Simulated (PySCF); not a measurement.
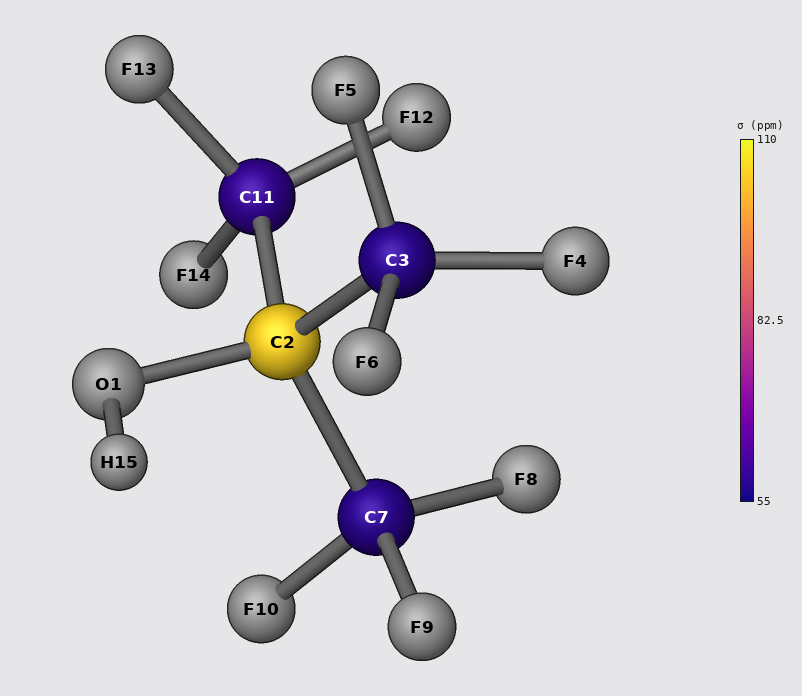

Atoms are coloured by their isotropic NMR shieldings (C only, the others grey). Computed geometry: PBE0-D3(BJ)/def2-SVP optimisation. No frequency run is at hand to confirm it as a minimum. Level of theory: GIAO ωB97X-D/pcSseg-1 NMR shielding, non-relativistic, IEF-PCM chloroform (PySCF 2.14.0).

Give the isotropic NMR shieldings of the C atoms atom by atom.

```
atom  σ (ppm)
  C2    105.1
  C3     57.9
  C7     57.9
 C11     58.9
```

The wB97X-D/pcSseg-1 NMR shielding run behind this (15 atoms in its input) needed 1.9 min of wall time on one thread (processor not recorded).
